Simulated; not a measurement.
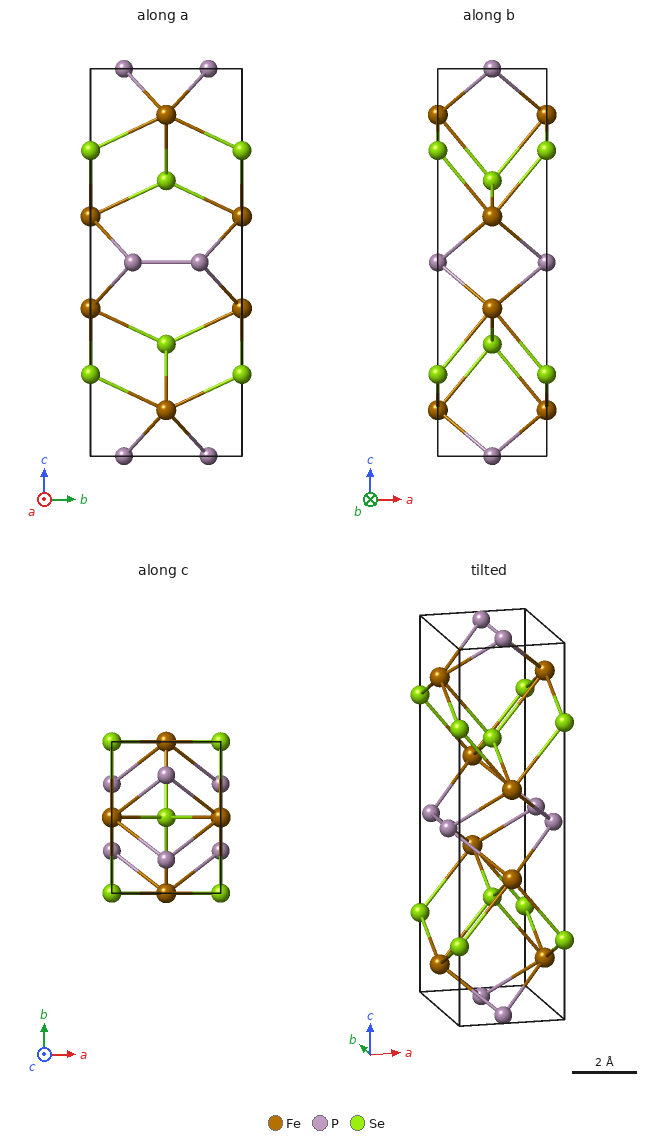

View along the a axis, along the b axis, along the c axis and slightly off an axis, drawn as a ball-and-stick model. Lines trace the edges of the conventional unit cell.

Lattice parameters: a = 3.422 Å, b = 4.765 Å, c = 12.187 Å, α = 90.00°, β = 90.00°, γ = 90.00°.

**Give the structure in the form of a table of Wyckoff sites, with free fractional coordinates to two decimals.**

Space group Immm (No. 71).
```
atom  site     x     y     z
  Fe    4j  0.50  0.00  0.38
   P    4h  0.50  0.78  0.00
  Se    4i  0.50  0.50  0.29
```

The model is a generated cell, made by putting these elements into a known structure type (the compound may or may not exist in this form); its atoms and cell weren't optimised. The program was used for an electronic-structure calculation on it.

At this level of theory the cell isn't at rest (forces up to 1.2 eV/Å), so its distances can differ from those at equilibrium, the more so the softer the solid.

Cost: the run behind this (6 atoms in its input) took 2.1 min of wall time on 2 threads (processor not recorded). The program was a development build.
